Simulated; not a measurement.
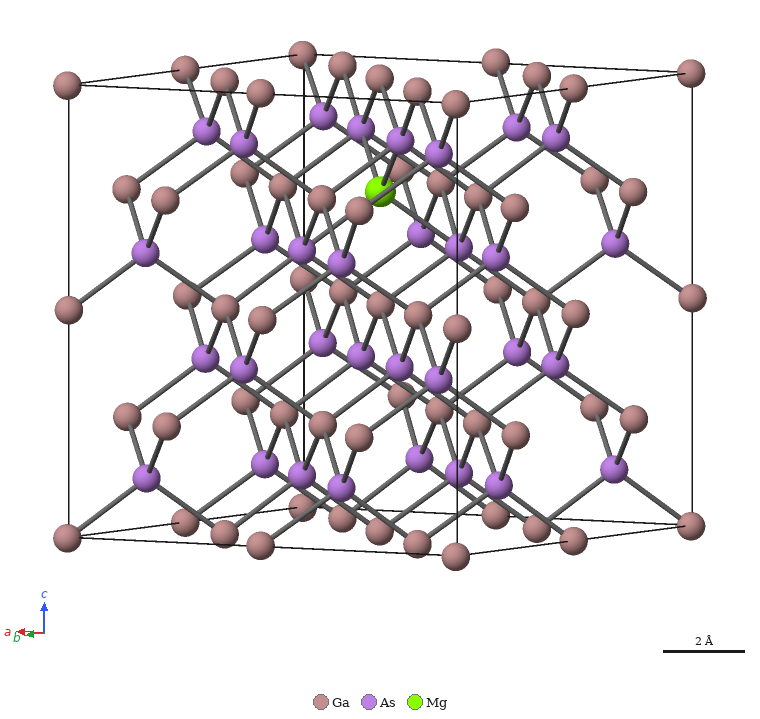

The input geometry (ball-and-stick view of the cell of the calculation, seen at an oblique angle). An atom can appear more than once, as a periodic image.

**Run report: Ga32MgAs32 (charge +2), geometry relaxation (part 1 of 2)**

- system: Ga32MgAs32 (defect cell, 65 atoms in the cell, total charge +2)
- method: DFT, PBEsol, PAW, plane waves

### The input
```yaml
crystal:
  lattice:
    - [11.320000, 0.000000, 0.000000]
    - [0.000000, 11.320000, 0.000000]
    - [0.000000, 0.000000, 11.320000]
  atoms:
    - { symbol: Ga, position: [0.003126, 0.000299, 0.997778] }
    - { symbol: Ga, position: [0.999060, 0.000664, 0.501891] }
    - { symbol: Ga, position: [0.002449, 0.500810, 0.998750] }
    - { symbol: Ga, position: [0.998398, 0.499213, 0.500609] }
    - { symbol: Ga, position: [0.504501, 0.002394, 0.001736] }
    - { symbol: Ga, position: [0.500349, 0.001829, 0.500587] }
    - { symbol: Ga, position: [0.501918, 0.500649, 0.000048] }
    - { symbol: Ga, position: [0.500598, 0.498819, 0.500116] }
    - { symbol: Ga, position: [0.247507, 0.252000, 0.999390] }
    - { symbol: Ga, position: [0.249780, 0.251409, 0.500265] }
    - { symbol: Ga, position: [0.252759, 0.751187, 0.998695] }
    - { symbol: Ga, position: [0.252209, 0.749664, 0.504231] }
    - { symbol: Ga, position: [0.749253, 0.250316, 0.001394] }
    - { symbol: Ga, position: [0.747491, 0.249806, 0.501997] }
    - { symbol: Ga, position: [0.750501, 0.749295, 0.000093] }
    - { symbol: Ga, position: [0.747012, 0.751563, 0.498815] }
    - { symbol: Ga, position: [0.251972, 0.000456, 0.250319] }
    - { symbol: Ga, position: [0.252009, 0.999465, 0.751738] }
    - { symbol: Ga, position: [0.251987, 0.499127, 0.248352] }
    - { symbol: Ga, position: [0.250639, 0.496424, 0.748811] }
    - { symbol: Ga, position: [0.749411, 0.997490, 0.254964] }
    - { symbol: Ga, position: [0.749988, 0.001825, 0.754516] }
    - { symbol: Ga, position: [0.748549, 0.499506, 0.247810] }
    - { symbol: Ga, position: [0.751049, 0.500453, 0.751210] }
    - { symbol: Ga, position: [0.000416, 0.247624, 0.250648] }
    - { symbol: Ga, position: [0.001365, 0.249945, 0.753117] }
    - { symbol: Ga, position: [0.999762, 0.751147, 0.249251] }
    - { symbol: Ga, position: [0.002766, 0.749796, 0.751663] }
    - { symbol: Ga, position: [0.500611, 0.248554, 0.250393] }
    - { symbol: Ga, position: [0.496130, 0.249974, 0.753348] }
    - { symbol: Ga, position: [0.498778, 0.747720, 0.251653] }
    - { symbol: Ga, position: [0.501881, 0.746166, 0.750014] }
    - { symbol: As, position: [0.126545, 0.123079, 0.126040] }
    - { symbol: As, position: [0.122791, 0.125088, 0.625415] }
    - { symbol: As, position: [0.121775, 0.621683, 0.124811] }
    - { symbol: As, position: [0.126714, 0.626106, 0.628512] }
    - { symbol: As, position: [0.627837, 0.123910, 0.129274] }
    - { symbol: As, position: [0.623061, 0.124819, 0.626358] }
    - { symbol: As, position: [0.625467, 0.626739, 0.126982] }
    - { symbol: As, position: [0.625613, 0.626367, 0.623482] }
    - { symbol: As, position: [0.375809, 0.371572, 0.124335] }
    - { symbol: As, position: [0.373202, 0.376354, 0.623876] }
    - { symbol: As, position: [0.375013, 0.872671, 0.125939] }
    - { symbol: As, position: [0.372878, 0.875810, 0.622123] }
    - { symbol: As, position: [0.874904, 0.372680, 0.124210] }
    - { symbol: As, position: [0.874341, 0.372362, 0.620656] }
    - { symbol: As, position: [0.875347, 0.874834, 0.126757] }
    - { symbol: As, position: [0.876277, 0.877636, 0.624748] }
    - { symbol: As, position: [0.376846, 0.122586, 0.375101] }
    - { symbol: As, position: [0.376485, 0.125300, 0.871819] }
    - { symbol: As, position: [0.375028, 0.624905, 0.375874] }
    - { symbol: As, position: [0.373630, 0.624480, 0.876114] }
    - { symbol: As, position: [0.875602, 0.125684, 0.375052] }
    - { symbol: As, position: [0.874355, 0.125032, 0.876263] }
    - { symbol: As, position: [0.875135, 0.624795, 0.374337] }
    - { symbol: As, position: [0.873478, 0.622752, 0.876486] }
    - { symbol: As, position: [0.126172, 0.374486, 0.373765] }
    - { symbol: As, position: [0.124720, 0.373552, 0.875350] }
    - { symbol: As, position: [0.125459, 0.871719, 0.374848] }
    - { symbol: As, position: [0.124715, 0.871942, 0.874274] }
    - { symbol: As, position: [0.625038, 0.376557, 0.373266] }
    - { symbol: As, position: [0.625695, 0.375266, 0.875492] }
    - { symbol: As, position: [0.626719, 0.871836, 0.377321] }
    - { symbol: As, position: [0.625029, 0.874133, 0.876010] }
    - { symbol: Mg, position: [0.498763, 0.502462, 0.750424] }
  symmetry: { detect: false }
kpoints:
  mp_grid: { grid: [1, 1, 1], shift: [0.25, 0.25, 0.25] }
hamiltonian:
  xc: pbesol
total_charge: 2
scf:
  occupations: { method: fermi_dirac, width: 0.01 }
relax:
  f_tol: 0.03
  max_steps: 80
  escape_saddle: false
  adjacent_minimum: "off"
output:
  forces: true
  eigenvalues: true
  populations: true
  charged_corrections: { epsilon: 12.9 }
```

Machine: 1 × NVIDIA H100 80GB HBM3, 4 threads of AMD EPYC, 41 GiB of memory available, shared host.

Command:
```bash
dft run in.yaml --threads 4 --pin off --max-ram 38950MiB --runs-dir r --events-out ev --progress --plain --backend cuda --devices 0, --max-vram 37GiB
```

### What the program printed
```
Pseudopotentials: kind: paw
Functional definition: PBEsol
  exchange = pbesol_x
  correlation = pbesol_c
Crystal: 65 atoms, lattice volume = 1450.572 Å³
Basis set: ecut = 420 eV, 28353 PW (Γ), exchange–correlation on 160×160×160 points (8 copies of the dense FFT grid, shifted against one another)
Bands: 543, of which v1, the nominal top of the filled ones, is band 452 counted from 1 (451 counted from 0)
Symmetry: 1 space group operations
k-points: 1
Non-local potential: Ga, projectors of the file, l = 0: 2, l = 1: 2, l = 2: 3, l = 3: 1
Non-local potential: As, projectors of the file, l = 0: 2, l = 1: 2, l = 2: 3, l = 3: 1
Non-local potential: Mg, projectors of the file, l = 0: 3, l = 1: 2, l = 2: 1
PAW form: soft (Blöchl's): semilocal exchange-correlation on the pseudo side does not see the compensation charge
PAW frozen core: Ga, regenerated for the run's functional, and the local potential with it (the file was generated under x = pbe(κ = 0.804, μ = 0.2195149727645171), c = pbe(β = 0.06672455060314922))
PAW frozen core: As, regenerated for the run's functional, and the local potential with it (the file was generated under x = pbe(κ = 0.804, μ = 0.2195149727645171), c = pbe(β = 0.06672455060314922))
PAW frozen core: Mg, regenerated for the run's functional, and the local potential with it (the file was generated under x = pbe(κ = 0.804, μ = 0.2195149727645171), c = pbe(β = 0.06672455060314922))
PAW one-centre angular grid: Ga, 590 points (default); XC on 64 Gauss nodes
PAW one-centre angular grid: As, 590 points (default); XC on 64 Gauss nodes
PAW one-centre angular grid: Mg, 110 points (default); XC on 64 Gauss nodes
Initial density: superposition of atomic densities (neutral atoms scaled as one to the charged cell's electrons: chi_scale 0, normalization atom), corrected by the library's trained network
Initial wavefunctions: pseudopotential atomic-orbital guess
Functional: x = pbesol(κ = 0.804, μ = 0.12345679012345678), c = pbesol(β = 0.046)
SCF iter   1: F=—  HF=-275746.885773 eV  |F-HF|=—  |Δ(HF+E_count)|=         —  Δρ=7.85e-3  dr2=5.89e-1  ethr=1.77e-3  ⟨swp⟩=6.0  Hψ=1938  notcnv=0
preconditioner: auto → Resta (q_TF=auto, 2.522 Å⁻¹)  ε∞=3.6  [insulator: Δε(μ)=1.172 eV  Ē_g=14.551 eV  σ=0.010 eV  W_gap=1.00  n_scr=388 (ndim 8)  ℏωp=23.4 eV  f_vac=0.087  D(μ)=0.00/eV (n_scr^D=0)  ε∞_Penn≈3.6]
SCF iter   2: F=—  HF=-275746.672161 eV  |F-HF|=—  |Δ(HF+E_count)|=   2.14e-1  Δρ=3.03e-3  dr2=9.62e-2  ethr=6.52e-5  ⟨swp⟩=2.0  Hψ=918  notcnv=0  defer=86
SCF iter   3: F=—  HF=-275746.638915 eV  |F-HF|=—  |Δ(HF+E_count)|=   3.32e-2  Δρ=1.45e-3  dr2=2.43e-2  ethr=1.06e-5  ⟨swp⟩=2.0  Hψ=910  notcnv=0  defer=86
SCF iter   4: F=—  HF=-275746.633369 eV  |F-HF|=—  |Δ(HF+E_count)|=   5.55e-3  Δρ=4.42e-4  dr2=1.66e-3  ethr=2.69e-6  ⟨swp⟩=2.0  Hψ=750  notcnv=0  defer=86
SCF iter   5: F=—  HF=-275746.633672 eV  |F-HF|=—  |Δ(HF+E_count)|=   3.03e-4  Δρ=1.13e-4  dr2=4.29e-4  ethr=1.83e-7  ⟨swp⟩=2.0  Hψ=914  notcnv=0  defer=86
SCF iter   6: F=—  HF=-275746.633627 eV  |F-HF|=—  |Δ(HF+E_count)|=   4.49e-5  Δρ=3.96e-5  dr2=3.27e-5  ethr=4.75e-8  ⟨swp⟩=2.0  Hψ=760  notcnv=0  defer=86
SCF iter   7: F=-275746.633634 eV  HF=-275746.633633 eV  |F-HF|=1.15e-6  |Δ(HF+E_count)|=   5.58e-6  Δρ=1.68e-5  dr2=4.30e-6  ethr=2.49e-9  ⟨swp⟩=11.0  Hψ=2875  notcnv=0
SCF 1 converged in 7 iterations: F = -275746.633634 eV  dr2 = 4.30e-6
  greatest PAW one-centre occupation: 1.000 electrons in one spin orbital (limit 2), on the Mg atom at site 64 (counted from 0), in its partial waves of l = 0
relax step   1: F+E_penalty+E_count = -275746.63363386 eV  Δ(F+E_penalty+E_count) = +0.000e0 eV  max|allowed force component| = 1.662e0 eV/Å  Δτ_max = 0.0000 Å  (7 SCF iters, dr2 threshold 2.25e-5 eV, accepted)
Initial density: handed on by an earlier stage of this run
Initial wavefunctions: those handed on with the density
iter 1 solved again at ethr=4.59e-5 eV; its pass at ethr=3.10e-3 eV (dr2=4.15e-1 eV) is discarded
SCF iter   1: F=—  HF=-275747.781899 eV  |F-HF|=—  |Δ(HF+E_count)|=         —  Δρ=8.70e-3  dr2=4.13e-1  ethr=4.59e-5  ⟨swp⟩=1.0  Hψ=1564  notcnv=0  defer=86
preconditioner: auto → Resta (q_TF=auto, 2.522 Å⁻¹)  ε∞=3.6  [insulator: Δε(μ)=1.222 eV  Ē_g=14.383 eV  σ=0.010 eV  W_gap=1.00  n_scr=388 (ndim 8)  ℏωp=23.4 eV  f_vac=0.075  D(μ)=0.00/eV (n_scr^D=0)  ε∞_Penn≈3.6]
SCF iter   2: F=—  HF=-275747.698859 eV  |F-HF|=—  |Δ(HF+E_count)|=   8.30e-2  Δρ=4.25e-3  dr2=9.27e-2  ethr=4.57e-5  ⟨swp⟩=2.0  Hψ=750  notcnv=0  defer=86
SCF iter   3: F=—  HF=-275747.688441 eV  |F-HF|=—  |Δ(HF+E_count)|=   1.04e-2  Δρ=6.89e-4  dr2=6.35e-3  ethr=1.03e-5  ⟨swp⟩=3.0  Hψ=754  notcnv=0  defer=86
SCF iter   4: F=—  HF=-275747.687450 eV  |F-HF|=—  |Δ(HF+E_count)|=   9.90e-4  Δρ=2.80e-4  dr2=1.16e-3  ethr=7.03e-7  ⟨swp⟩=2.0  Hψ=996  notcnv=0  defer=86
SCF iter   5: F=—  HF=-275747.687252 eV  |F-HF|=—  |Δ(HF+E_count)|=   1.98e-4  Δρ=7.85e-5  dr2=2.28e-4  ethr=1.28e-7  ⟨swp⟩=2.0  Hψ=905  notcnv=0  defer=86
SCF iter   6: F=-275747.687242 eV  HF=-275747.687236 eV  |F-HF|=6.85e-6  |Δ(HF+E_count)|=   1.64e-5  Δρ=3.02e-5  dr2=1.93e-5  ethr=1.11e-8  ⟨swp⟩=9.0  Hψ=2583  notcnv=0
SCF 2 converged in 6 iterations: F = -275747.687242 eV  dr2 = 1.93e-5
relax step   2: F+E_penalty+E_count = -275747.68724243 eV  Δ(F+E_penalty+E_count) = -1.054e0 eV  max|allowed force component| = 1.976e-1 eV/Å  Δτ_max = 0.1481 Å  (6 SCF iters, dr2 threshold 1.00e-4 eV, accepted)
SCF iter   1: F=—  HF=-275747.729811 eV  |F-HF|=—  |Δ(HF+E_count)|=         —  Δρ=2.37e-3  dr2=2.97e-2  ethr=3.59e-5  ⟨swp⟩=3.0  Hψ=926  notcnv=0  defer=86
preconditioner: auto → Resta (q_TF=auto, 2.522 Å⁻¹)  ε∞=3.7  [insulator: Δε(μ)=1.221 eV  Ē_g=14.372 eV  σ=0.010 eV  W_gap=1.00  n_scr=388 (ndim 8)  ℏωp=23.4 eV  f_vac=0.075  D(μ)=0.00/eV (n_scr^D=0)  ε∞_Penn≈3.7]
SCF iter   2: F=—  HF=-275747.723416 eV  |F-HF|=—  |Δ(HF+E_count)|=   6.40e-3  Δρ=1.16e-3  dr2=6.55e-3  ethr=3.29e-6  ⟨swp⟩=2.0  Hψ=911  notcnv=0  defer=86
SCF iter   6: F=-275747.725193 eV  HF=-275747.725193 eV  |F-HF|=1.76e-8  |Δ(HF+E_count)|=   5.02e-7  Δρ=6.49e-6  dr2=9.39e-7  ethr=2.70e-10  ⟨swp⟩=11.0  Hψ=2916  notcnv=0
SCF 3 converged in 6 iterations: F = -275747.725193 eV  dr2 = 9.39e-7
relax step   3: F+E_penalty+E_count = -275747.72519333 eV  Δ(F+E_penalty+E_count) = -3.795e-2 eV  max|allowed force component| = 6.666e-2 eV/Å  Δτ_max = 0.0351 Å  (6 SCF iters, dr2 threshold 2.44e-6 eV, accepted)
SCF iter   1: F=—  HF=-275747.724469 eV  |F-HF|=—  |Δ(HF+E_count)|=         —  Δρ=8.30e-4  dr2=3.90e-3  ethr=5.40e-6  ⟨swp⟩=3.0  Hψ=1092  notcnv=0  defer=86
preconditioner: auto → Resta (q_TF=auto, 2.522 Å⁻¹)  ε∞=3.7  [insulator: Δε(μ)=1.220 eV  Ē_g=14.366 eV  σ=0.010 eV  W_gap=1.00  n_scr=388 (ndim 8)  ℏωp=23.4 eV  f_vac=0.075  D(μ)=0.00/eV (n_scr^D=0)  ε∞_Penn≈3.7]
SCF iter   2: F=—  HF=-275747.723797 eV  |F-HF|=—  |Δ(HF+E_count)|=   6.72e-4  Δρ=4.19e-4  dr2=9.67e-4  ethr=4.31e-7  ⟨swp⟩=2.0  Hψ=834  notcnv=0  defer=86
SCF iter   3: F=—  HF=-275747.725467 eV  |F-HF|=—  |Δ(HF+E_count)|=   1.67e-3  Δρ=4.72e-5  dr2=4.50e-5  ethr=1.07e-7  ⟨swp⟩=2.0  Hψ=909  notcnv=0  defer=86
SCF iter   4: F=—  HF=-275747.726091 eV  |F-HF|=—  |Δ(HF+E_count)|=   6.24e-4  Δρ=2.15e-5  dr2=1.03e-5  ethr=4.98e-9  ⟨swp⟩=2.0  Hψ=908  notcnv=0  defer=86
SCF iter   5: F=—  HF=-275747.726087 eV  |F-HF|=—  |Δ(HF+E_count)|=   3.92e-6  Δρ=6.12e-6  dr2=1.51e-6  ethr=1.14e-9  ⟨swp⟩=2.0  Hψ=905  notcnv=0  defer=86
SCF iter   6: F=—  HF=-275747.726087 eV  |F-HF|=—  |Δ(HF+E_count)|=   8.49e-8  Δρ=2.48e-6  dr2=1.30e-7  ethr=1.67e-10  ⟨swp⟩=2.0  Hψ=905  notcnv=0  defer=86
SCF iter   7: F=-275747.726087 eV  HF=-275747.726087 eV  |F-HF|=3.32e-9  |Δ(HF+E_count)|=   1.11e-8  Δρ=8.47e-7  dr2=2.09e-8  ethr=1.11e-11  ⟨swp⟩=10.0  Hψ=2337  notcnv=0
SCF 4 converged in 7 iterations: F = -275747.726087 eV  dr2 = 2.09e-8
relax step   4: F+E_penalty+E_count = -275747.72608698 eV  Δ(F+E_penalty+E_count) = -8.937e-4 eV  max|allowed force component| = 5.875e-2 eV/Å  Δτ_max = 0.0238 Å  (7 SCF iters, accepted)
SCF iter   1: F=—  HF=-275747.725640 eV  |F-HF|=—  |Δ(HF+E_count)|=         —  Δρ=4.61e-4  dr2=1.18e-3  ethr=1.39e-6  ⟨swp⟩=3.0  Hψ=1094  notcnv=0  defer=86
preconditioner: auto → Resta (q_TF=auto, 2.522 Å⁻¹)  ε∞=3.7  [insulator: Δε(μ)=1.221 eV  Ē_g=14.365 eV  σ=0.010 eV  W_gap=1.00  n_scr=388 (ndim 8)  ℏωp=23.4 eV  f_vac=0.075  D(μ)=0.00/eV (n_scr^D=0)  ε∞_Penn≈3.7]
SCF iter   2: F=—  HF=-275747.725427 eV  |F-HF|=—  |Δ(HF+E_count)|=   2.14e-4  Δρ=2.33e-4  dr2=2.91e-4  ethr=1.30e-7  ⟨swp⟩=2.0  Hψ=1009  notcnv=0  defer=86
SCF iter   3: F=—  HF=-275747.725401 eV  |F-HF|=—  |Δ(HF+E_count)|=   2.59e-5  Δρ=2.43e-5  dr2=1.22e-5  ethr=3.22e-8  ⟨swp⟩=2.0  Hψ=909  notcnv=0  defer=86
SCF iter   4: F=—  HF=-275747.727808 eV  |F-HF|=—  |Δ(HF+E_count)|=   2.41e-3  Δρ=1.02e-5  dr2=3.45e-6  ethr=1.35e-9  ⟨swp⟩=2.0  Hψ=909  notcnv=0  defer=86
SCF iter   5: F=—  HF=-275747.727807 eV  |F-HF|=—  |Δ(HF+E_count)|=   9.75e-7  Δρ=2.78e-6  dr2=2.13e-7  ethr=3.81e-10  ⟨swp⟩=2.0  Hψ=902  notcnv=0  defer=86
SCF iter   6: F=-275747.727807 eV  HF=-275747.727807 eV  |F-HF|=5.24e-9  |Δ(HF+E_count)|=   1.21e-8  Δρ=1.15e-6  dr2=2.20e-8  ethr=1.11e-11  ⟨swp⟩=9.0  Hψ=2361  notcnv=0
SCF 5 converged in 6 iterations: F = -275747.727807 eV  dr2 = 2.20e-8
relax step   5: F+E_penalty+E_count = -275747.72780701 eV  Δ(F+E_penalty+E_count) = -1.720e-3 eV  max|allowed force component| = 1.129e-2 eV/Å  Δτ_max = 0.0155 Å  (6 SCF iters, accepted)
```

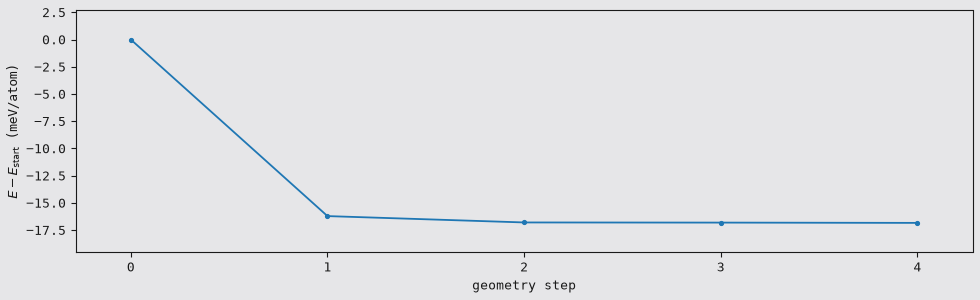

Progress of the relaxation, step by step (the first geometry is step 0 here and step 1 in the log).

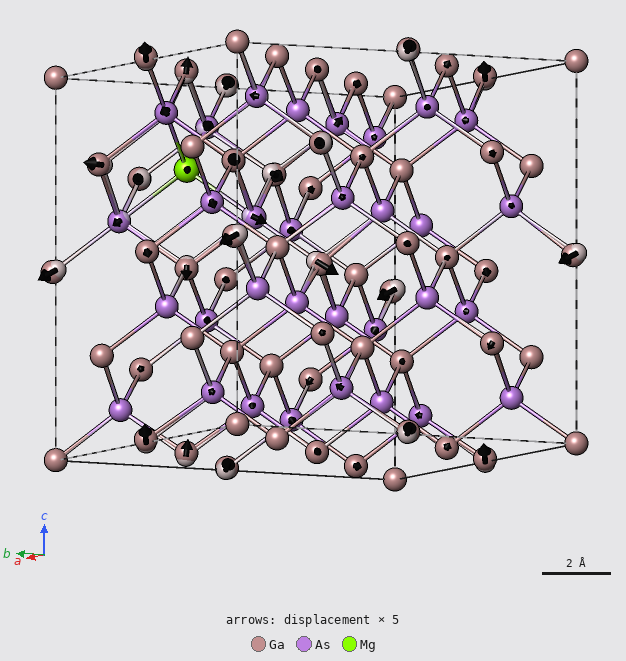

Start (faint) and end (solid) with the displacements as black arrows, magnified 5 times (ball-and-stick view of the cell of the calculation (origin shifted), seen at an oblique angle). Over 4 geometry steps the energy falls by 16.8 meV per atom. The largest force component goes from 1.7 to 0.011 eV/Å. The largest moves, 0.16 Å, are those of Ga10 and Ga11. Largest moves by element: Ga 0.16 Å, As 0.11 Å, Mg 0.04 Å. The cell doesn't change. Among the contacts that change: Ga20–As42 2.403 → 2.541 Å, Ga32–As40 2.419 → 2.539 Å, As52–Mg65 2.437 → 2.544 Å, Ga7–As62 2.442 → 2.540 Å. Among the angles that change: Ga13–As37–Ga21 111.7° → 105.9°, Ga11–As43–Ga17 110.6° → 105.4°, As44–Ga32–As64 108.5° → 113.5°. (Atoms are counted from 1 in the order of the input.)

Time and hardware: the PBEsol relaxation behind this (65 atoms in its input) took 9.2 s on one NVIDIA H100 GPU, with 4 threads of AMD EPYC 7R13. The machine was shared, and the program was a development build.
